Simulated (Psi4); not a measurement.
# Run report: GeH₂ClO (charge +1), energy and gradient calculation

- system: GeH₂ClO, charge +1
- method: BHLYP/def2-SVPD, RKS (Psi4 1.11)

The geometry is that of the parent species in another charge or spin state. The geometry comes from this level: PBE0-D4/def2-TZVP.

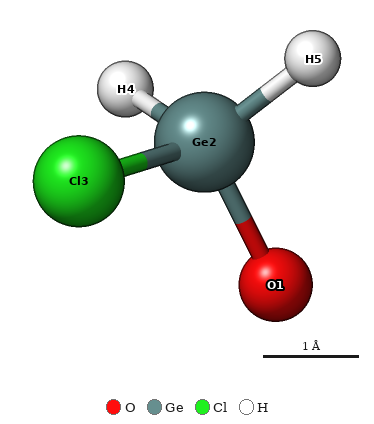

Fig. 1: The structure as given in the input (ball-and-stick view, seen at a tilt; atoms are numbered from 1 in the order of the input). Sticks mark near contacts. Bond lengths as drawn: Cl–Ge 2.14 Å, Ge–H 1.53 Å and Ge–O 1.78 Å.

**Input file (clgeh2o.json)**
```
{
  "schema_name": "qcschema_input",
  "schema_version": 1,
  "molecule": {
    "schema_name": "qcschema_molecule",
    "schema_version": 2,
    "symbols": ["O", "Ge", "Cl", "H", "H"],
    "geometry": [-0.5147614, -1.11833992, 3.07174982, 0.23375912, -0.15344576, -0.06519555, -2.54565006, 2.43793567, -1.47190768, 0.15306782, -2.53941397, -1.69886379, 2.76769288, 1.23399116, 0.08579357],
    "molecular_charge": 1,
    "molecular_multiplicity": 1,
    "fix_symmetry": "c1"
  },
  "driver": "gradient",
  "model": {
    "method": "bhhlyp",
    "basis": "def2-SVPD"
  },
  "keywords": {
    "reference": "rks",
    "puream": true,
    "e_convergence": 1e-09,
    "d_convergence": 1e-08,
    "scf_type": "pk",
    "dft_radial_points": 99,
    "dft_spherical_points": 590,
    "scf_properties": ["WIBERG_LOWDIN_INDICES", "DIPOLE", "LOWDIN_CHARGES"]
  }
}
```

Run as:
```bash
psi4 --qcschema clgeh2o.json -n 1 --memory 2200MB
```

**Output**
```
Psi4 1.11 release

gradient() will perform analytic gradient computation.

   => Loading Basis Set <=

    Name: DEF2-SVPD
    Role: ORBITAL
    Keyword: BASIS

         ---------------------------------------------------------
                                   SCF
                              RKS Reference
                        1 Threads,   2098 MiB Core
         ---------------------------------------------------------

  ==> Geometry <==

    Molecular point group: c1
    Full point group: C1

    Geometry (in Bohr), charge = 1, multiplicity = 1:

       Center              X                  Y                   Z               Mass
    ------------   -----------------  -----------------  -----------------  -----------------
         O            0.092238600938    -1.549429566305     3.140965973780    15.994914619570
         GE           0.840759120938    -0.584535406305     0.004020603780    73.921177761000
         CL          -1.938650059062     2.006846023695    -1.402691526220    34.968852682000
         H            0.760067820938    -2.970503616305    -1.629647636220     1.007825032230
         H            3.374692880938     0.802901513695     0.155009723780     1.007825032230

  Running in c1 symmetry.

  Rotational constants: A =      0.47524  B =      0.11472  C =      0.09601 [cm^-1]
  Rotational constants: A =  14247.46904  B =   3439.12161  C =   2878.42386 [MHz]
  Nuclear repulsion =  264.047620417348696

  Charge       = 1
  Multiplicity = 1
  Electrons    = 58
  Nalpha       = 29
  Nbeta        = 29

  ==> Algorithm <==

  SCF Algorithm Type is PK.
  DIIS enabled.
  MOM disabled.
  Fractional occupation disabled.
  Guess Type is SAD.
  Energy threshold   = 1.00e-09
  Density threshold  = 1.00e-08
  Integral threshold = 1.00e-12

  ==> Primary Basis <==

  Basis Set: DEF2-SVPD
    Blend: DEF2-SVPD
    Number of shells: 42
    Number of basis functions: 104
    Number of Cartesian functions: 112
    Spherical Harmonics?: true
    Max angular momentum: 2

  ==> DFT Potential <==

   => LibXC <=

    Version 7.1.2

   => Composite Functional: BHANDHLYP <=

    BHandHLYP Hyb-GGA Exchange-Correlation Functional

    Defined through Gaussian implementation.

    Deriv               =              1
    GGA                 =           TRUE
    Meta                =          FALSE

    Exchange Hybrid     =           TRUE
    MP2 Hybrid          =          FALSE

   => Exchange Functionals <=

    0.5000         Becke 88

   => Exact (HF) Exchange <=

    0.5000               HF

   => Correlation Functionals <=

    1.0000   Lee, Yang & Parr

   => LibXC Density Thresholds  <==

    XC_HYB_GGA_XC_BHANDHLYP:  1.00E-15

   => Molecular Quadrature <=

    Radial Scheme          =       TREUTLER
    Pruning Scheme         =           NONE
    Nuclear Scheme         =       TREUTLER

    Blocking Scheme        =         OCTREE
    BS radius alpha        =              1
    Pruning alpha          =              1
    Radial Points          =             99
    Spherical Points       =            590
    Total Points           =         280295
    Total Blocks           =           2125
    Max Points             =            256
    Max Functions          =            102
    Weights Tolerance      =       1.00E-15

  ==> Integral Setup <==

  Using in-core PK algorithm.
   Calculation information:
      Number of atoms:                   5
      Number of AO shells:              42
      Number of primitives:             80
      Number of atomic orbitals:       112
      Number of basis functions:       104

      Integral cutoff                 1.00e-12
      Number of threads:                 1

  Performing in-core PK
  Using 29817060 doubles for integral storage.
  We computed 384081 shell quartets total.
  Whereas there are 408156 unique shell quartets.

  ==> DiskJK: Disk-Based J/K Matrices <==

    J tasked:                  Yes
    K tasked:                  Yes
    wK tasked:                  No
    Memory [MiB]:              892
    Schwarz Cutoff:          1E-12

  Cached 50.0% of DFT collocation blocks in 0.347 [GiB].

  Minimum eigenvalue in the overlap matrix is 8.7076461050E-04.
  Reciprocal condition number of the overlap matrix is 1.2950360938E-04.
    Using symmetric orthogonalization.

  ==> Pre-Iterations <==

  SCF Guess: Superposition of Atomic Densities via on-the-fly atomic UHF (no occupation information).

   -------------------------
    Irrep   Nso     Nmo
   -------------------------
     A        104     104
   -------------------------
    Total     104     104
   -------------------------

  ==> Iterations <==

                        Total Energy        Delta E     RMS |[F,P]|

   @RKS iter SAD: -2609.24259836179999   -2.60924e+03   0.00000e+00
   @RKS iter   1: -2610.93259592674303   -1.69000e+00   2.32970e-02 DIIS/ADIIS
   @RKS iter   2: -2604.87837614948876    6.05422e+00   3.91745e-02 DIIS/ADIIS
   @RKS iter   3: -2611.74091240176222   -6.86254e+00   1.30962e-02 DIIS/ADIIS
   @RKS iter   4: -2611.96281104485752   -2.21899e-01   1.02477e-02 DIIS/ADIIS
   @RKS iter   5: -2612.47377216552286   -5.10961e-01   4.39399e-03 DIIS/ADIIS
   @RKS iter   6: -2612.59826625534879   -1.24494e-01   6.39941e-04 DIIS/ADIIS
   @RKS iter   7: -2612.60065465396474   -2.38840e-03   1.41827e-04 DIIS/ADIIS
   @RKS iter   8: -2612.60079409202899   -1.39438e-04   3.75915e-05 DIIS
   @RKS iter   9: -2612.60080485215622   -1.07601e-05   1.57446e-05 DIIS
   @RKS iter  10: -2612.60080612309093   -1.27093e-06   1.97539e-05 DIIS
   @RKS iter  11: -2612.60080795768499   -1.83459e-06   1.17116e-05 DIIS
   @RKS iter  12: -2612.60080875075982   -7.93075e-07   3.25436e-06 DIIS
   @RKS iter  13: -2612.60080881638669   -6.56269e-08   2.17678e-07 DIIS
   @RKS iter  14: -2612.60080881667409   -2.87400e-10   4.62439e-08 DIIS
   @RKS iter  15: -2612.60080881667864   -4.54747e-12   1.77914e-08 DIIS
   @RKS iter  16: -2612.60080881668637   -7.73070e-12   4.33089e-09 DIIS
  Energy and wave function converged.

  ==> Post-Iterations <==

   Electrons on quadrature grid:
      Ntotal   =   57.9999997636 ; deviation = -2.364e-07

    Orbital Energies [Eh]
    ---------------------

    Doubly Occupied:

       1A   -401.521845     2A   -103.023351     3A    -50.996209
       4A    -45.366255     5A    -45.365758     6A    -45.365455
       7A    -20.092619     8A    -10.132741     9A     -7.788674
      10A     -7.784956    11A     -7.782835    12A     -6.919773
      13A     -5.020495    14A     -5.019065    15A     -5.017641
      16A     -1.717156    17A     -1.711350    18A     -1.708108
      19A     -1.707284    20A     -1.707031    21A     -1.370484
      22A     -1.166224    23A     -0.897754    24A     -0.754204
      25A     -0.742875    26A     -0.718546    27A     -0.668651
      28A     -0.616957    29A     -0.605429

    Virtual:

      30A     -0.497057    31A     -0.203641    32A     -0.192593
      33A     -0.169500    34A     -0.115488    35A     -0.109824
      36A     -0.063452    37A     -0.056058    38A     -0.050585
      39A     -0.039514    40A     -0.033229    41A     -0.018712
      42A     -0.000767    43A      0.000948    44A      0.032475
      45A      0.039266    46A      0.044475    47A      0.045741
      48A      0.063376    49A      0.076637    50A      0.095520
      51A      0.120620    52A      0.143689    53A      0.152279
      54A      0.178738    55A      0.180334    56A      0.183255
      57A      0.197565    58A      0.227634    59A      0.236481
      60A      0.270101    61A      0.319880    62A      0.347871
      63A      0.367234    64A      0.372090    65A      0.408042
      66A      0.434937    67A      0.436514    68A      0.508723
      69A      0.527105    70A      0.565675    71A      0.567109
      72A      0.581172    73A      0.599559    74A      0.714410
      75A      0.781431    76A      0.820056    77A      0.855952
      78A      0.856467    79A      0.884933    80A      0.890184
      81A      0.977355    82A      1.000797    83A      1.027955
      84A      1.055106    85A      1.094329    86A      1.187654
      87A      1.324953    88A      1.474444    89A      1.476182
      90A      1.576762    91A      1.619526    92A      1.625222
      93A      1.781823    94A      1.887978    95A      2.304565
      96A      2.425873    97A      2.443884    98A      2.497531
      99A      2.543381   100A      2.625466   101A      2.626188
     102A      2.647259   103A      2.681879   104A      2.931354

    Final Occupation by Irrep:
              A
    DOCC [    29 ]
    NA   [    29 ]
    NB   [    29 ]

  @RKS Final Energy: -2612.60080881668637

   => Energetics <=

    Nuclear Repulsion Energy =            264.0476204173486963
    One-Electron Energy =               -4144.5695324800508388
    Two-Electron Energy =                1327.3356078095403063
    DFT Exchange-Correlation Energy =     -59.4145045635247513
    Empirical Dispersion Energy =           0.0000000000000000
    VV10 Nonlocal Energy =                  0.0000000000000000
    Total Energy =                      -2612.6008088166863672

Computation Completed

Properties will be evaluated at   0.000000,   0.000000,   0.000000 [a0]

Properties computed using the SCF density matrix

 Multipole Moments:

 ------------------------------------------------------------------------------------
     Multipole            Electronic (a.u.)      Nuclear  (a.u.)        Total (a.u.)
 ------------------------------------------------------------------------------------

 L = 1.  Multiply by 2.5417464519 to convert [e a0] to [Debye]
 Dipole X            :          2.1901257           -1.1800896            1.0100361
 Dipole Y            :         -1.4390368            0.8482108           -0.5908261
 Dipole Z            :         -0.1665717           -0.0640067           -0.2305784
 Magnitude           :                                                    1.1926503

 ------------------------------------------------------------------------------------
  Lowdin Charges: (a.u.)
   Center  Symbol    Alpha    Beta     Spin     Total
       1     O     4.06706  4.06706  0.00000 -0.13411
       2    GE    15.58922 15.58922  0.00000  0.82156
       3    CL     8.40531  8.40531  0.00000  0.18937
       4     H     0.46921  0.46921  0.00000  0.06157
       5     H     0.46920  0.46920  0.00000  0.06160

  Total alpha = 29.00000, Total beta = 29.00000, Total charge =  1.00000

  Wiberg Bond Indices using Orthogonal Lowdin Orbitals:

  Irrep: 1 Size: 5 x 5

                 1                   2                   3                   4                   5

    1     0.00000000000000     1.58029831099672     0.44159893829483     0.25619361904880     0.25622114588027
    2     1.58029831099672     0.00000000000000     1.70639490822512     0.74046994271003     0.74042469520296
    3     0.44159893829483     1.70639490822512     0.00000000000000     0.13914918683291     0.13915031888993
    4     0.25619361904880     0.74046994271003     0.13914918683291     0.00000000000000     0.07111739121424
    5     0.25622114588027     0.74042469520296     0.13915031888993     0.07111739121424     0.00000000000000

  Atomic Valences:

 #  #
 Irrep: 1
      1:    2.534312014220623
      2:    4.767587857134828
      3:    2.426293352242792
      4:    1.206930139805978
      5:    1.206913551187396

	total time  =         18 seconds =       0.30 minutes

         ------------------------------------------------------------
                                   SCF GRAD
         ------------------------------------------------------------

  ==> Geometry <==

    Molecular point group: c1
    Full point group: C1

    Geometry (in Bohr), charge = 1, multiplicity = 1:

       Center              X                  Y                   Z               Mass
    ------------   -----------------  -----------------  -----------------  -----------------
         O            0.092238600938    -1.549429566305     3.140965973780    15.994914619570
         GE           0.840759120938    -0.584535406305     0.004020603780    73.921177761000
         CL          -1.938650059062     2.006846023695    -1.402691526220    34.968852682000
         H            0.760067820938    -2.970503616305    -1.629647636220     1.007825032230
         H            3.374692880938     0.802901513695     0.155009723780     1.007825032230

  Nuclear repulsion =  264.047620417348696

  ==> Basis Set <==

  Basis Set: DEF2-SVPD
    Blend: DEF2-SVPD
    Number of shells: 42
    Number of basis functions: 104
    Number of Cartesian functions: 112
    Spherical Harmonics?: true
    Max angular momentum: 2

  ==> DirectJKGrad: Integral-Direct SCF Gradients <==

    Gradient:                    1
    J tasked:                  Yes
    K tasked:                  Yes
    wK tasked:                  No
    Integrals threads:           1
    Schwarz Cutoff:          1E-12

  ==> DFT Potential <==

   => LibXC <=

    Version 7.1.2

   => Composite Functional: BHANDHLYP <=

    BHandHLYP Hyb-GGA Exchange-Correlation Functional

    Defined through Gaussian implementation.

    Deriv               =              1
    GGA                 =           TRUE
    Meta                =          FALSE

    Exchange Hybrid     =           TRUE
    MP2 Hybrid          =          FALSE

   => Exchange Functionals <=

    0.5000         Becke 88

   => Exact (HF) Exchange <=

    0.5000               HF

   => Correlation Functionals <=

    1.0000   Lee, Yang & Parr

   => LibXC Density Thresholds  <==

    XC_HYB_GGA_XC_BHANDHLYP:  1.00E-15

   => Molecular Quadrature <=

    Radial Scheme          =       TREUTLER
    Pruning Scheme         =           NONE
    Nuclear Scheme         =       TREUTLER

    Blocking Scheme        =         OCTREE
    BS radius alpha        =              1
    Pruning alpha          =              1
    Radial Points          =             99
    Spherical Points       =            590
    Total Points           =         280295
    Total Blocks           =           2125
    Max Points             =            256
    Max Functions          =            102
    Weights Tolerance      =       1.00E-15

  -Total Gradient:
     Atom            X                  Y                   Z
    ------   -----------------  -----------------  -----------------
       1       -0.007286612760     0.002982443725     0.004364420512
       2        0.024111498067    -0.019959907455     0.006866575987
       3       -0.008778025734     0.007561726777    -0.003126619102
       4       -0.000455344674     0.009874957640    -0.001592684638
       5       -0.007611410120    -0.000458679776    -0.006483687895

	total time  =          7 seconds =       0.12 minutes

    Psi4 run time: 0:00:24.70
```

**File result.json**
```
{
 "driver": "gradient",
 "model": {
  "method": "bhhlyp",
  "basis": "def2-SVPD"
 },
 "success": true,
 "return_result": [-0.007286612759624892, 0.002982443725455461, 0.00436442051245485, 0.024111498066686537, -0.019959907455331334, 0.006866575987044703, -0.008778025734042502, 0.007561726777244718, -0.003126619101636148, -0.0004553446740132483, 0.009874957640175291, -0.0015926846375734771, -0.007611410119697612, -0.0004586797759670441, -0.006483687895286982],
 "properties": {
  "calcinfo_nbasis": 104,
  "calcinfo_nmo": 104,
  "calcinfo_nalpha": 29,
  "calcinfo_nbeta": 29,
  "calcinfo_natom": 5,
  "nuclear_repulsion_energy": 264.0476204173487,
  "return_energy": -2612.6008088166864,
  "return_gradient": [-0.007286612759624892, 0.002982443725455461, 0.00436442051245485, 0.024111498066686537, -0.019959907455331334, 0.006866575987044703, -0.008778025734042502, 0.007561726777244718, -0.003126619101636148, -0.0004553446740132483, 0.009874957640175291, -0.0015926846375734771, -0.007611410119697612, -0.0004586797759670441, -0.006483687895286982],
  "scf_one_electron_energy": -4144.569532480051,
  "scf_two_electron_energy": 1327.3356078095403,
  "scf_xc_energy": -59.41450456352475,
  "scf_dipole_moment": [1.0100361199640107, -0.5908260791234372, -0.2305784255795386],
  "scf_total_energy": -2612.6008088166864,
  "scf_total_gradient": [-0.007286612759624892, 0.002982443725455461, 0.00436442051245485, 0.024111498066686537, -0.019959907455331334, 0.006866575987044703, -0.008778025734042502, 0.007561726777244718, -0.003126619101636148, -0.0004553446740132483, 0.009874957640175291, -0.0015926846375734771, -0.007611410119697612, -0.0004586797759670441, -0.006483687895286982],
  "scf_iterations": 16
 }
}
```

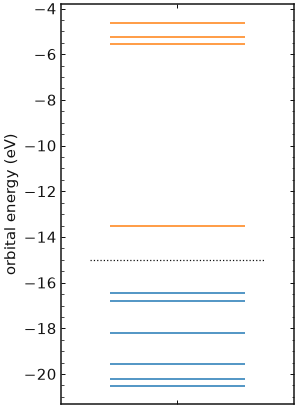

Fig. 2: Orbital energies near the frontier; the dotted line parts filled from empty levels, and levels within 0.02 eV of each other stand side by side. Highest filled −16.47 eV, lowest empty −13.53 eV, 2.94 eV apart.

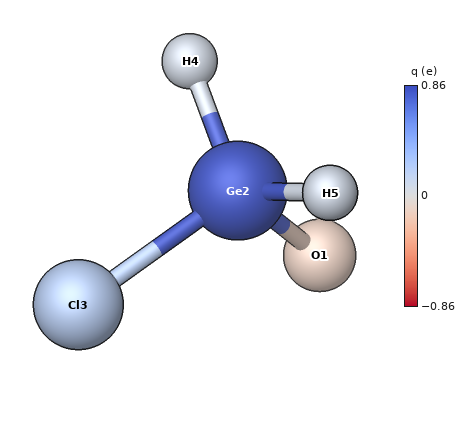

Fig. 3: Löwdin charges, as the colour of each atom (ball-and-stick view, seen at a tilt; atoms are numbered from 1 in the order of the input). By element: O −0.13, Ge +0.82, Cl +0.19 and H +0.06 e.

**Key numbers**

| quantity | value |
| --- | --- |
| outcome | converged |
| total energy | −2612.600809 hartree |
| basis functions | 104 |
| largest force | 1.648 eV/Å |
| HOMO | −16.47 eV |
| LUMO | −13.53 eV |
| hardware | 1 thread of AMD EPYC (Zen 3), 32 GiB of memory available, shared host |
| wall time | 26 s |
| peak memory | 0.81 GiB |
